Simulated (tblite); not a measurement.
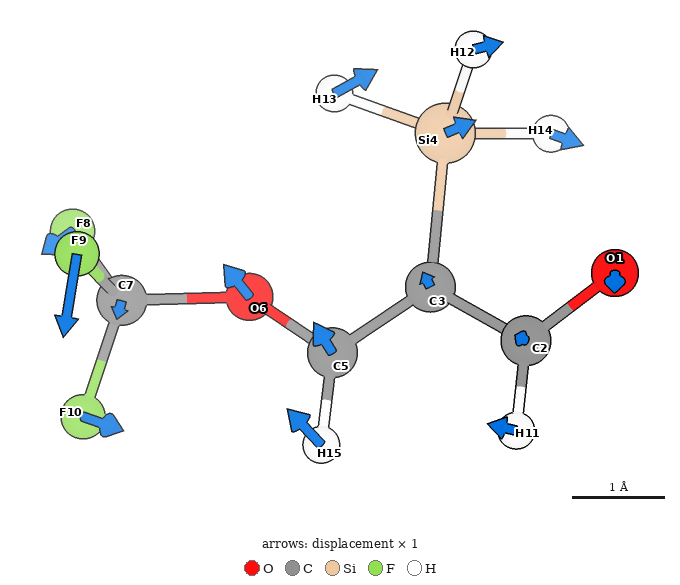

This is a relaxation of C4H5F3O2Si. The starting structure is drawn; blue arrows show the displacements, at their true length. The two geometries are superimposed by the best rigid fit.

Style: ball-and-stick. Shown at a tilt.

Method: GFN2-xTB geometry optimisation, gas phase in tblite. 

Describe the change and its energy.

Answer. The energy falls by 79.7 kJ/mol in 118 geometry steps. F9 moves most after the best rigid fit: 0.94 Å. Largest moves by element: F 0.94 Å, H 0.59 Å, O 0.52 Å, C 0.43 Å, Si 0.38 Å. Among the contacts that change: O6–C7 1.408 → 1.325 Å, C3–Si4 1.831 → 1.903 Å, C7–F8 1.390 → 1.323 Å, O1–C2 1.254 → 1.204 Å. Bond angles that change, for instance: C5–O6–C7 125.9° → 116.6°, O6–C5–H15 123.6° → 115.0°, Si4–C3–C5 118.8° → 127.1°. Among other motions, groups turn about C5–O6 by about 40°. The run took 1.9 s on 1 thread of Intel(R) Xeon(R) Processor @ 2.70GHz, with other jobs on the host.
